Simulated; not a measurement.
**What a change does: single-point calculation on Si2H4O2F2**

System: Si2H4O2F2.
Method of run 1: RKS PBE0-D4/def2-TZVPP.

The geometry comes from this level: PBE0-D4/def2-TZVP. Text and figures count atoms from 1; the logs count them from 0 in places.

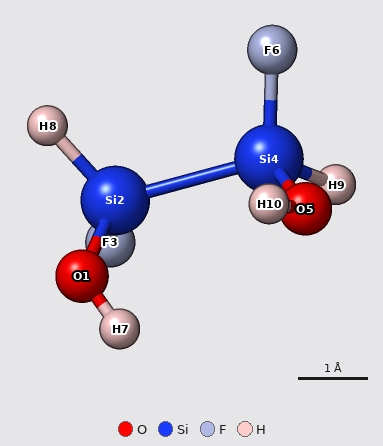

Figure 1. The input geometry (ball-and-stick view, seen at a tilt; atoms are numbered from 1 in the order of the input).

### Input, run 1
```yaml
crystal:
  periodic: [false, false, false]
  atoms:
    - {symbol: O, position_ang: [-1.597385, 0.178147, -1.266288]}
    - {symbol: Si, position_ang: [0.028875, -0.025910, -1.264497]}
    - {symbol: F, position_ang: [0.423310, -1.404535, -1.978703]}
    - {symbol: Si, position_ang: [0.821733, -0.124327, 0.961809]}
    - {symbol: O, position_ang: [-0.413264, 0.151563, 2.003444]}
    - {symbol: F, position_ang: [1.953360, 0.998249, 1.121606]}
    - {symbol: H, position_ang: [-2.132162, -0.409797, -0.729721]}
    - {symbol: H, position_ang: [0.559456, 1.079152, -2.092924]}
    - {symbol: H, position_ang: [1.405116, -1.416336, 1.385312]}
    - {symbol: H, position_ang: [-0.965839, 0.922596, 1.862963]}
basis:
  gaussian: {orbitals: def2-TZVPP}
hamiltonian: {xc: pbe0, dispersion: d4}
output: {orbitals: {seedname: orbitals}}
```

Hardware: 4 CPU threads, shared host.

### Output (run 1)
```
Functional definition: PBE0
  parameter a = 0.25
  parameter kappa = 0.804
  parameter beta = 0.06672455060314922
  exchange = (1 - a)*pbe_x(kappa = kappa, mu = beta*pi^2/3) + a*exact_x
  correlation = pbe_c(beta = beta)
1432 factors; their error is unknown
mean field evaluation 1: about -25333.2823 eV, gradient 8.1e1 eV
mean field evaluation 2: about -25314.2099 eV, gradient 1.3e2 eV
mean field evaluation 4: about -25342.9952 eV, gradient 6.4e0 eV
mean field evaluation 8: about -25343.0488 eV, gradient 2.4e-2 eV
mean field evaluation 16: about -25343.1124 eV, gradient 3.2e-5 eV
mean field -25343.11242578 eV, -931.3422034688 hartree, gradient 3.2e-5 eV, S^2 0.000000; 0 other end points of the search recorded, 0 dependent functions left out
reference -25343.11245747 eV, -931.3422046336 hartree; 33, 33 occupied and 231, 231 virtual orbitals, 1432 factors
Total energy: -25343.30659815 eV, -931.3493391718 hartree
```

For run 2 the input was changed thus:
```diff
-  gaussian: {orbitals: def2-TZVPP}
+  gaussian: {orbitals: def2-SVP}
```

What does this change do to the results?

The total energy of run 2 is 421.8 kcal/mol higher, which measures the change of settings and not a stability. The HOMO goes from −8.04 to −7.90 eV. The LUMO goes from −0.70 to −0.27 eV. The basis functions go from 264 to 112.

### Output (run 2)
```
Functional definition: PBE0
  parameter a = 0.25
  parameter kappa = 0.804
  parameter beta = 0.06672455060314922
  exchange = (1 - a)*pbe_x(kappa = kappa, mu = beta*pi^2/3) + a*exact_x
  correlation = pbe_c(beta = beta)
1049 factors; integrals over basis functions are off by at most 1.1e-3 eV
mean field evaluation 1: about -25316.2869 eV, gradient 7.2e1 eV
mean field evaluation 2: about -25302.0869 eV, gradient 1.1e2 eV
mean field evaluation 4: about -25324.7008 eV, gradient 4.9e0 eV
mean field evaluation 8: about -25324.8213 eV, gradient 1.5e-1 eV
mean field evaluation 16: about -25324.8213 eV, gradient 8.2e-5 eV
mean field -25324.82134729 eV, -930.6700187325 hartree, gradient 8.2e-5 eV, S^2 0.000000; 0 other end points of the search recorded, 0 dependent functions left out
reference -25324.82137298 eV, -930.6700196766 hartree; 33, 33 occupied and 79, 79 virtual orbitals, 1049 factors
Total energy: -25325.01551366 eV, -930.6771542148 hartree
```

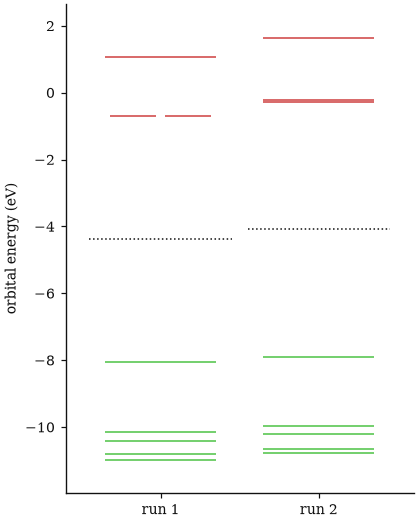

Figure 2. The five highest filled and three lowest empty orbital energies of the two runs; the dotted lines part filled from empty levels. The HOMO–LUMO gap is 7.34 eV in run 1 and 7.63 eV in run 2.

### The two runs side by side

```csv
quantity,run 1,run 2
outcome,converged,converged
total energy (hartree),−931.349339,−930.677154
HOMO (eV),−8.04,−7.90
LUMO (eV),−0.70,−0.27
basis functions,264,112
wall time (shared host),3.4 s,1.4 s
```
